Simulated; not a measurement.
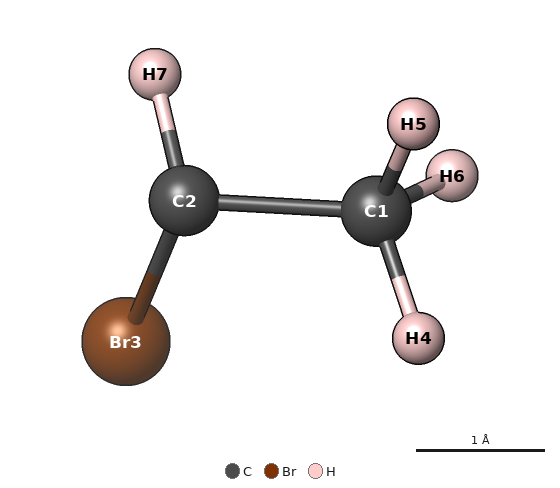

Orthographic view with a scale bar. The species has charge −1 and is a spin singlet. The computed structure is the end point of a PBE0-D4/def2-TZVPD optimisation. No frequency run is at hand to confirm it as a minimum.

Write Cartesian coordinates in Å in the frame of the picture: x to the right, y up, z towards the viewer, origin at the mean of the atomic positions.

```xyz
7
C2H4Br
C    0.57  -0.01   0.32
C   -0.94   0.07   0.21
Br  -1.40  -1.04  -1.50
H    0.90  -1.02   0.62
H    0.86   0.67   1.13
H    1.17   0.27  -0.57
H   -1.17   1.06  -0.21
```

The PBE0-D4/def2-TZVPD run behind this (7 atoms in its input) took 32 s of wall time on 2 threads of Arm Neoverse V1. The host was shared with other jobs. The program was a development build.
